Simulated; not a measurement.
# Calculations on BNHF and related structures

### Relaxation

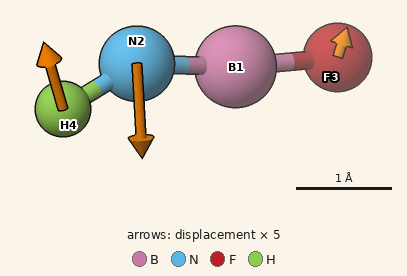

This is a relaxation of BNHF. The starting structure is drawn; orange arrows show the displacements, 5 times their true length. The two geometries are superimposed by the best rigid fit.

Style: ball-and-stick. Shown at a tilt.

It is one of the separated products of a reaction.

Level of theory: RKS PBE0-D4/def2-TZVP. (force threshold 0.005 eV/Å; at most 200 steps)

### What happened in the run?

N2 moves most after the best rigid fit: 0.21 Å. Largest moves by element: N 0.21 Å, H 0.16 Å, F 0.07 Å, B 0.01 Å. Among the contacts that change: B1–N2 1.252 → 1.233 Å, B1–F3 1.281 → 1.293 Å, N2–H4 0.996 → 0.989 Å. Bond angles that change, for instance: B1–N2–H4 149.2° → 180.0°, N2–B1–F3 174.0° → 180.0°. After 6 geometry steps the energy has fallen by 1.08 kcal/mol. Largest force component: 0.83 eV/Å at the start, 0.00042 eV/Å at the end. The run took about 17 core-seconds on a shared host.

### Relaxation

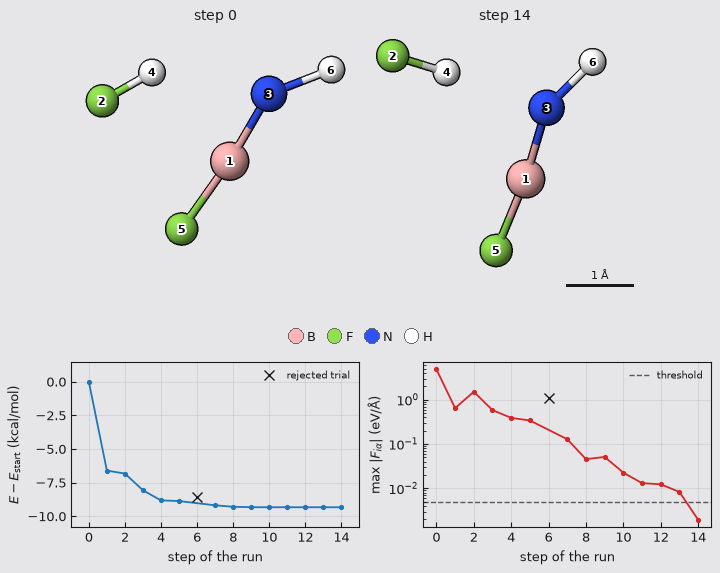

First and last geometry of a relaxation of BNH2F2 (started from a transition state, displaced along its imaginary mode), with the history of the run. A ball-and-stick model, seen at a tilt.

The calculation used an electronic-structure code, RKS PBE0-D4/def2-TZVP.

Input file:
```yaml
crystal:
  periodic: [false, false, false]
  atoms:
    - {symbol: B, position_ang: [-0.516992, -0.209937, -0.594853]}
    - {symbol: F, position_ang: [0.013104, 1.388726, 1.149936]}
    - {symbol: N, position_ang: [0.530591, -0.771442, -0.198754]}
    - {symbol: H, position_ang: [0.537250, 0.724816, 1.033442]}
    - {symbol: F, position_ang: [-1.591973, 0.465080, -0.920558]}
    - {symbol: H, position_ang: [1.028120, -1.597244, -0.469213]}
basis:
  gaussian: {orbitals: def2-TZVP}
hamiltonian: {xc: pbe0, dispersion: d4}
relax: {f_tol: 0.005, max_steps: 200}
```

### What do the curves and the structures tell?

It converged. The largest move after the best rigid fit is that of F2, 0.80 Å. By element the largest moves are F 0.80 Å, H 0.48 Å, B 0.35 Å, N 0.28 Å. Among the contacts that change: F2–H4 0.854 → 0.942 Å, B1–F5 1.310 → 1.281 Å, N3–H6 1.001 → 0.996 Å. Bond angles that change, for instance: B1–N3–H6 134.4° → 149.2°. The energy falls by 9.32 kcal/mol in 13 accepted moves (14 points after the start). Largest force component: 4.8 eV/Å at the start, 0.002 eV/Å at the end. The line search rejected the trial step at point 6 of the run, counted from 0. The run took roughly 60 core-seconds on a shared host.

### Reaction

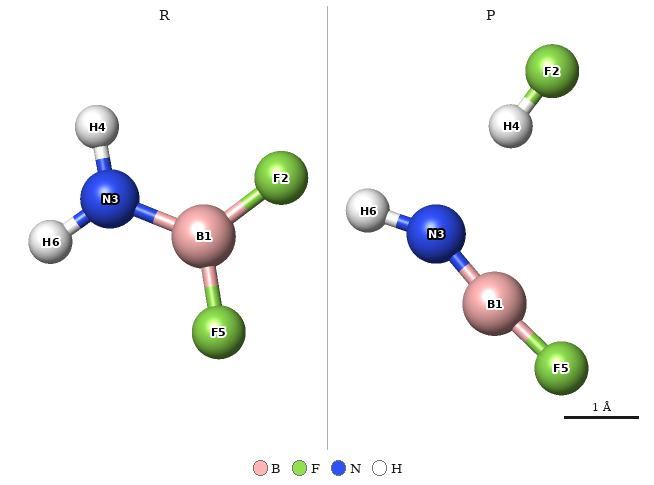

Reactant (R) and product (P) of one elementary step of BNH$_{2}$F$_{2}$. A ball-and-stick model, seen face on.

Stationary points at PBE0-D4/def2-TZVP, single-point energies with CCSD(T)/CBS (def2-TZVPP where no basis is named). The energies are electronic, without zero-point or thermal terms, and both ends are the minima reached downhill from the saddle, with any fragments still in contact. CCSD(T)/CBS stands for a frozen-core estimate: MP2 correlation extrapolated from def2-TZVPP and def2-QZVPP, CCSD(T) minus MP2 from the smaller set.

Question: Predict the saddle point between them and the barrier.

Answer: Counted by bonded pieces, R holds BH₂NF₂ and P holds BHNF + HF. From R over the saddle to P, a bond forms: F2–H4 (2.63 → 1.01 → 0.94 Å). Bonds break: B1–F2 (1.33 → 1.88 → 3.27 Å), N3–H4 (1.00 → 1.58 → 1.79 Å). The saddle has one imaginary mode, 375i cm⁻¹. With CCSD(T)/CBS the barrier is 347.3 kJ/mol from R and 39.9 kJ/mol from P, and P lies 307.4 kJ/mol above R. By Pauling bond orders of the changing bonds the saddle lies closer to P, the higher end, as Hammond's postulate suggests.

The saddle point in the same view, with dashed sticks for the bonds that form or break:

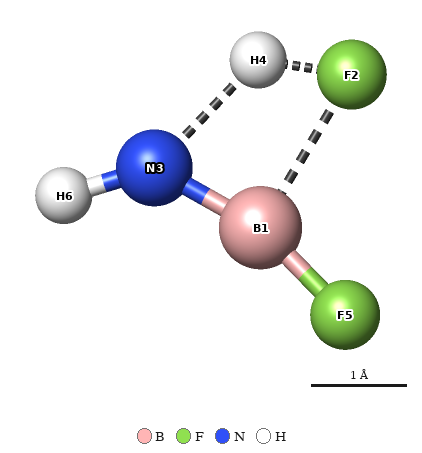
